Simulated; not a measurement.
# Cu started in the widest void in rocksalt MgO, 65 atoms, charge 0

Wanted: path and barrier of the jump (PBEsol and HSE06).

Program: an electronic-structure code, PAW, plane waves. These are calculated values, not measurements.

**1. The system as built**

65 atoms (32 O, 32 Mg, 1 Cu); a = 8.429 Å, b = 8.429 Å, c = 8.429 Å, α = 90.00°, β = 90.00°, γ = 90.00°. All atoms were shaken off their sites by about 0.02 Å along each axis. Defect site 1: (0.375, 0.375, 0.375). Starting moments add up to 1 μB.

The runs, in order: (2) PBEsol relaxation at the single k point (¼, ¼, ¼), on 1 × NVIDIA GB200 with 8 threads of Arm Neoverse-V2; (3) HSE06 single point at the single k point (¼, ¼, ¼), on 1 × NVIDIA GB200 with 8 threads of Arm Neoverse-V2; (4) PBEsol band at the single k point (¼, ¼, ¼), on 1 × NVIDIA GB200 with 8 threads of Arm Neoverse-V2; (5) HSE06 single point at the single k point (¼, ¼, ¼), on 1 × NVIDIA GB200 with 8 threads of Arm Neoverse-V2.

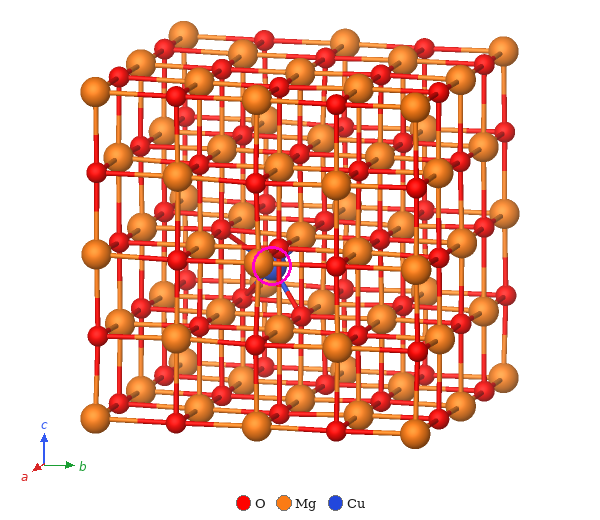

The starting cell, seen slightly off an axis (oxygen red, magnesium orange, copper blue). Rings mark the defect. Atoms on faces are repeated.

**2. Relaxing the atoms with PBEsol**

Contents of in.yaml:

```yaml
crystal:
  lattice:
    - [8.428808, 0.000000, 0.000000]
    - [0.000000, 8.428808, 0.000000]
    - [0.000000, 0.000000, 8.428808]
  atoms:
    - { symbol: O, position: [0.249071, 0.003831, 0.002936] }
    - { symbol: O, position: [0.247172, 0.002897, 0.504373] }
    - { symbol: O, position: [0.244869, 0.506620, 0.998966] }
    - { symbol: O, position: [0.249624, 0.505662, 0.500333] }
    - { symbol: O, position: [0.748710, 0.999679, 0.003098] }
    - { symbol: O, position: [0.749932, 0.000542, 0.497160] }
    - { symbol: O, position: [0.749930, 0.501853, 0.995622] }
    - { symbol: O, position: [0.749761, 0.499467, 0.502175] }
    - { symbol: O, position: [0.001401, 0.247647, 0.998639] }
    - { symbol: O, position: [0.001063, 0.252106, 0.497344] }
    - { symbol: O, position: [0.999087, 0.748165, 0.997107] }
    - { symbol: O, position: [0.997816, 0.747690, 0.501820] }
    - { symbol: O, position: [0.498384, 0.252356, 0.996067] }
    - { symbol: O, position: [0.503142, 0.251409, 0.506515] }
    - { symbol: O, position: [0.497042, 0.749312, 0.001890] }
    - { symbol: O, position: [0.503229, 0.748194, 0.499377] }
    - { symbol: O, position: [0.998270, 0.002389, 0.252791] }
    - { symbol: O, position: [0.998404, 0.998608, 0.753074] }
    - { symbol: O, position: [0.003585, 0.496658, 0.249625] }
    - { symbol: O, position: [0.003011, 0.497409, 0.745111] }
    - { symbol: O, position: [0.504426, 0.001575, 0.253035] }
    - { symbol: O, position: [0.498531, 0.997288, 0.748108] }
    - { symbol: O, position: [0.499999, 0.501017, 0.251484] }
    - { symbol: O, position: [0.501568, 0.496659, 0.749275] }
    - { symbol: O, position: [0.247975, 0.247441, 0.251287] }
    - { symbol: O, position: [0.253645, 0.249395, 0.751589] }
    - { symbol: O, position: [0.249214, 0.749529, 0.252570] }
    - { symbol: O, position: [0.243492, 0.748827, 0.751188] }
    - { symbol: O, position: [0.747923, 0.250505, 0.251156] }
    - { symbol: O, position: [0.751354, 0.251437, 0.747307] }
    - { symbol: O, position: [0.753278, 0.747894, 0.248352] }
    - { symbol: O, position: [0.750244, 0.750284, 0.751556] }
    - { symbol: Mg, position: [0.002620, 0.995744, 0.000662] }
    - { symbol: Mg, position: [0.002236, 0.998793, 0.503496] }
    - { symbol: Mg, position: [0.998282, 0.499386, 0.999762] }
    - { symbol: Mg, position: [0.002133, 0.506950, 0.500914] }
    - { symbol: Mg, position: [0.500651, 0.999636, 0.999215] }
    - { symbol: Mg, position: [0.501631, 0.003685, 0.499628] }
    - { symbol: Mg, position: [0.502109, 0.498434, 0.996822] }
    - { symbol: Mg, position: [0.502031, 0.501244, 0.497206] }
    - { symbol: Mg, position: [0.252433, 0.250537, 0.999423] }
    - { symbol: Mg, position: [0.250230, 0.250373, 0.501257] }
    - { symbol: Mg, position: [0.248124, 0.749460, 0.003634] }
    - { symbol: Mg, position: [0.248195, 0.748240, 0.496891] }
    - { symbol: Mg, position: [0.749511, 0.250902, 0.998537] }
    - { symbol: Mg, position: [0.751252, 0.255227, 0.499039] }
    - { symbol: Mg, position: [0.749037, 0.749285, 0.002998] }
    - { symbol: Mg, position: [0.752710, 0.746984, 0.503159] }
    - { symbol: Mg, position: [0.249186, 0.002030, 0.247082] }
    - { symbol: Mg, position: [0.249847, 0.001645, 0.750693] }
    - { symbol: Mg, position: [0.250348, 0.498385, 0.245340] }
    - { symbol: Mg, position: [0.249448, 0.497156, 0.751438] }
    - { symbol: Mg, position: [0.751779, 0.003523, 0.248420] }
    - { symbol: Mg, position: [0.751476, 0.998438, 0.756815] }
    - { symbol: Mg, position: [0.752313, 0.502009, 0.254118] }
    - { symbol: Mg, position: [0.749137, 0.500901, 0.750161] }
    - { symbol: Mg, position: [0.999221, 0.248264, 0.257647] }
    - { symbol: Mg, position: [0.000797, 0.252852, 0.753505] }
    - { symbol: Mg, position: [0.004469, 0.753806, 0.254094] }
    - { symbol: Mg, position: [0.001619, 0.749101, 0.750572] }
    - { symbol: Mg, position: [0.501132, 0.249701, 0.249949] }
    - { symbol: Mg, position: [0.501878, 0.253550, 0.751872] }
    - { symbol: Mg, position: [0.498993, 0.752948, 0.254828] }
    - { symbol: Mg, position: [0.498948, 0.746796, 0.750807] }
    - { symbol: Cu, position: [0.375198, 0.375677, 0.377753], spin: 1 }
  symmetry: { detect: false }
kpoints:
  mp_grid: { grid: [1, 1, 1], shift: [0.25, 0.25, 0.25] }
hamiltonian:
  xc: pbesol
magnetization:
  spin_polarized: true
scf:
  occupations: { method: fermi_dirac, width: 0.01 }
relax:
  f_tol: 0.03
  max_steps: 80
  escape_saddle: false
  adjacent_minimum: "off"
output:
  forces: true
  eigenvalues: true
  populations: true
```

Started as:

```console
$ dft run in.yaml --threads 8 --pin off --max-ram 118750MiB --runs-dir r --events-out ev --progress --plain --backend cuda --devices 0, --max-vram 170GiB
```

From the report of the run (the log itself wasn't saved):

```tsv
item	value
plane waves	11753
k points	1
bands	331
electrons	531
SCF iterations of the last step	7
free energy (eV)	-85807.3613
E at zero smearing (eV)	-85807.3613
Fermi energy (eV)	13.444
magnetisation (μB)	0.998
largest force (eV/Å)	0.028 on atom 36
```

It took 4.6 s on 1 × NVIDIA GB200 with 8 threads of Arm Neoverse-V2, shared host; peak host memory 1.9 GiB.

Step by step:

```tsv
accepted step	energy change (eV)	largest force component (eV/Å)	SCF cycles
1	0.000	5.969	13
2	-4.191	3.142	6
3	-6.798	0.382	7
4	-6.856	0.098	6
5	-6.859	0.022	7
```

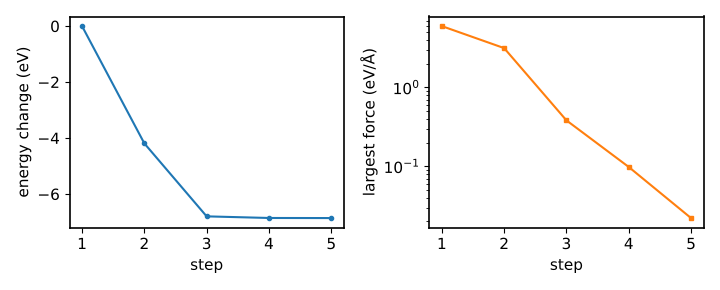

Energy and largest force component along the relaxation.

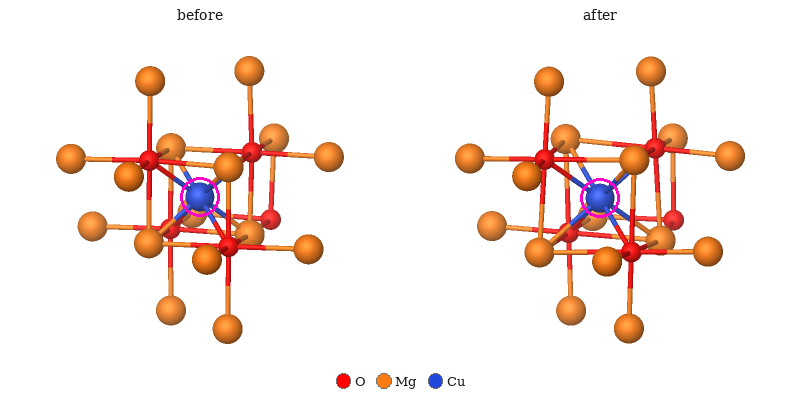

The atoms within about 4 Å of the defect, before and after. The placed atom is ringed.

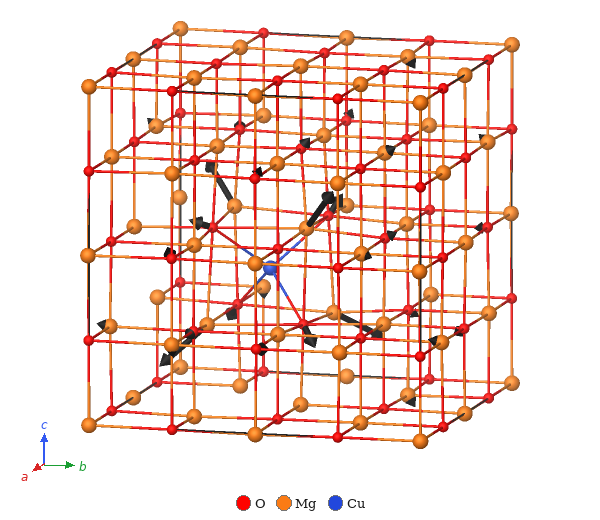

The relaxed cell; black arrows show the larger shifts of the atoms, drawn 5 times longer.

Neighbours of the placed atom Cu65, before and after:

```tsv
atom	before (Å)	after (Å)	own shift (Å)
O25	1.859	1.996	0.152
O23	1.832	1.997	0.175
O4	1.841	1.998	0.151
O14	1.854	1.999	0.141
Mg51	1.850	2.186	0.351
Mg40	1.810	2.188	0.367
Mg61	1.848	2.188	0.351
Mg42	1.819	2.188	0.360
```

Top filled level 13.373 eV, lowest empty level 13.514 eV: 0.14 eV apart at the single k point (¼, ¼, ¼).

Largest Löwdin moments: Cu65 +0.15, O25 +0.05, O4 +0.05, O23 +0.05, O14 +0.05, Mg51 +0.04.

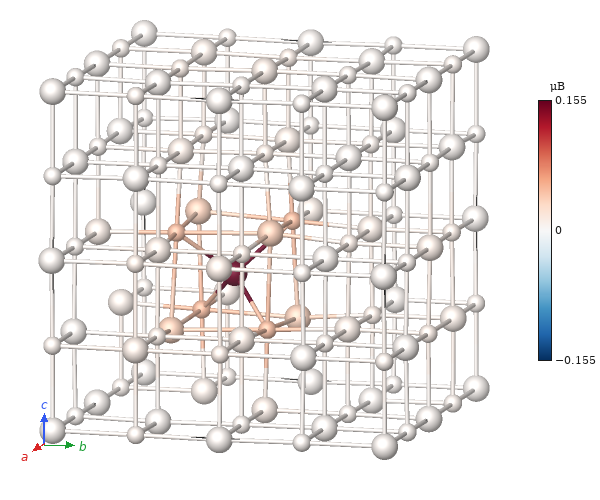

The cell with each atom coloured by its Löwdin moment.

**3. HSE06 on the final geometry**

Contents of in.yaml:

```yaml
crystal:
  lattice:
    - [8.428808, 0.000000, 0.000000]
    - [0.000000, 8.428808, 0.000000]
    - [0.000000, 0.000000, 8.428808]
  atoms:
    - { symbol: O, position: [0.250345, 0.998886, 0.999262] }
    - { symbol: O, position: [0.247718, 0.994519, 0.503204] }
    - { symbol: O, position: [0.247654, 0.503003, 0.994725] }
    - { symbol: O, position: [0.238576, 0.512153, 0.512816] }
    - { symbol: O, position: [0.750790, 0.999968, 0.000312] }
    - { symbol: O, position: [0.751842, 0.998782, 0.500712] }
    - { symbol: O, position: [0.751755, 0.500274, 0.999260] }
    - { symbol: O, position: [0.756083, 0.503002, 0.503316] }
    - { symbol: O, position: [0.998820, 0.250330, 0.999175] }
    - { symbol: O, position: [0.994595, 0.247765, 0.503424] }
    - { symbol: O, position: [0.999935, 0.750698, 0.000370] }
    - { symbol: O, position: [0.998852, 0.751802, 0.500648] }
    - { symbol: O, position: [0.503035, 0.247594, 0.994952] }
    - { symbol: O, position: [0.512132, 0.238439, 0.512183] }
    - { symbol: O, position: [0.500327, 0.751866, 0.999093] }
    - { symbol: O, position: [0.502975, 0.756147, 0.503436] }
    - { symbol: O, position: [0.998924, 0.998914, 0.250758] }
    - { symbol: O, position: [0.999968, 0.999973, 0.751085] }
    - { symbol: O, position: [0.994460, 0.503025, 0.248088] }
    - { symbol: O, position: [0.998775, 0.500321, 0.752192] }
    - { symbol: O, position: [0.502952, 0.994407, 0.247980] }
    - { symbol: O, position: [0.500322, 0.998827, 0.752129] }
    - { symbol: O, position: [0.511968, 0.512266, 0.238732] }
    - { symbol: O, position: [0.502984, 0.502882, 0.756625] }
    - { symbol: O, position: [0.238549, 0.238653, 0.238679] }
    - { symbol: O, position: [0.247743, 0.247613, 0.756600] }
    - { symbol: O, position: [0.247646, 0.756274, 0.247987] }
    - { symbol: O, position: [0.250263, 0.751937, 0.752233] }
    - { symbol: O, position: [0.756168, 0.247696, 0.248057] }
    - { symbol: O, position: [0.751839, 0.250308, 0.752186] }
    - { symbol: O, position: [0.751874, 0.751895, 0.250703] }
    - { symbol: O, position: [0.750647, 0.750670, 0.751029] }
    - { symbol: Mg, position: [0.000059, 0.000116, 0.000484] }
    - { symbol: Mg, position: [0.995803, 0.995810, 0.501074] }
    - { symbol: Mg, position: [0.995703, 0.500766, 0.996139] }
    - { symbol: Mg, position: [0.999458, 0.501447, 0.501720] }
    - { symbol: Mg, position: [0.500708, 0.995909, 0.996233] }
    - { symbol: Mg, position: [0.501437, 0.999280, 0.501913] }
    - { symbol: Mg, position: [0.501516, 0.501423, 0.999747] }
    - { symbol: Mg, position: [0.524907, 0.525039, 0.525660] }
    - { symbol: Mg, position: [0.249154, 0.249180, 0.999731] }
    - { symbol: Mg, position: [0.225580, 0.225560, 0.525674] }
    - { symbol: Mg, position: [0.249841, 0.754939, 0.996207] }
    - { symbol: Mg, position: [0.249053, 0.751187, 0.501849] }
    - { symbol: Mg, position: [0.754724, 0.249904, 0.996217] }
    - { symbol: Mg, position: [0.751245, 0.249072, 0.501757] }
    - { symbol: Mg, position: [0.750416, 0.750484, 0.000407] }
    - { symbol: Mg, position: [0.754709, 0.754683, 0.500962] }
    - { symbol: Mg, position: [0.249099, 0.999485, 0.249562] }
    - { symbol: Mg, position: [0.249801, 0.995885, 0.755315] }
    - { symbol: Mg, position: [0.225433, 0.525231, 0.225546] }
    - { symbol: Mg, position: [0.249041, 0.501551, 0.751678] }
    - { symbol: Mg, position: [0.754802, 0.995767, 0.250290] }
    - { symbol: Mg, position: [0.750454, 0.000122, 0.750750] }
    - { symbol: Mg, position: [0.751068, 0.501424, 0.249450] }
    - { symbol: Mg, position: [0.754777, 0.500656, 0.755112] }
    - { symbol: Mg, position: [0.999427, 0.249161, 0.249424] }
    - { symbol: Mg, position: [0.995799, 0.249918, 0.755085] }
    - { symbol: Mg, position: [0.995812, 0.754753, 0.250229] }
    - { symbol: Mg, position: [0.000041, 0.750468, 0.750760] }
    - { symbol: Mg, position: [0.525136, 0.225318, 0.226154] }
    - { symbol: Mg, position: [0.501518, 0.249091, 0.751540] }
    - { symbol: Mg, position: [0.501422, 0.751219, 0.249412] }
    - { symbol: Mg, position: [0.500611, 0.754762, 0.755166] }
    - { symbol: Cu, position: [0.375057, 0.375509, 0.375467], spin: 1 }
  symmetry: { detect: false }
kpoints:
  mp_grid: { grid: [1, 1, 1], shift: [0.25, 0.25, 0.25] }
hamiltonian:
  xc: hse06
magnetization:
  spin_polarized: true
scf:
  occupations: { method: fermi_dirac, width: 0.01 }
output:
  forces: true
  eigenvalues: true
  populations: true
  eigenstates: { kpoints: [[0.25, 0.25, 0.25]], e_range: [-6.0, 6.0], localisation: true }
```

Started as:

```console
$ dft run in.yaml --threads 8 --pin off --max-ram 118750MiB --runs-dir r --events-out ev --progress --plain --backend cuda --devices 0, --max-vram 170GiB
```

Only the run's report was kept, not its log:

```tsv
item	value
plane waves	11753
k points	1
bands	331
electrons	531
SCF iterations	28
outer exchange loops	2
free energy (eV)	-86433.5261
E at zero smearing (eV)	-86433.5261
Fermi energy (eV)	13.945
magnetisation (μB)	1.000
largest force (eV/Å)	0.249 on atom 14
```

Run time: 18 s. Hardware: 1 × NVIDIA GB200 with 8 threads of Arm Neoverse-V2, shared host; peak host memory 2.8 GiB.

At the single k point (¼, ¼, ¼) the filled levels end at 13.596 eV and the empty ones begin at 14.293 eV, a spacing of 0.70 eV.

The states next to the gap (eigenstates.tsv), from the top filled level:

```tsv
level (eV)	spin	filling	atoms sharing it	main element	its share	largest atom
0.00	up	1.00	24.4	O	0.52	Cu65 (0.11)
0.70	down	0.00	40.7	O	0.52	–
```

The largest force by HSE06 is 0.25 eV/Å, on O14: the geometry is not this level's minimum.

Largest Löwdin moments: Cu65 +0.19, O25 +0.05, O23 +0.05, O4 +0.05, O14 +0.05, Mg51 +0.04.

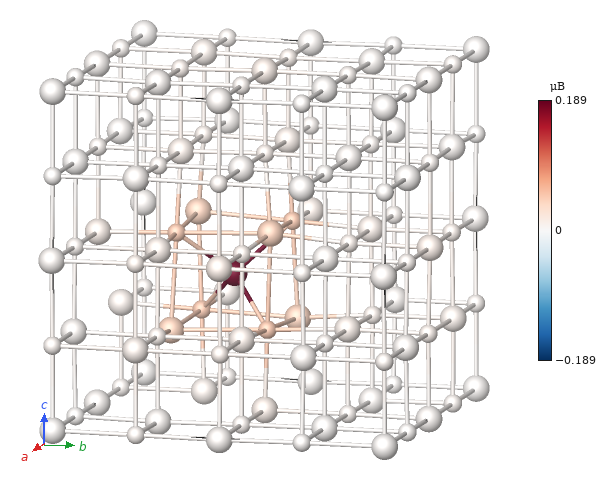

The cell with each atom coloured by its Löwdin moment.

(Continued in part 2 of 2.)
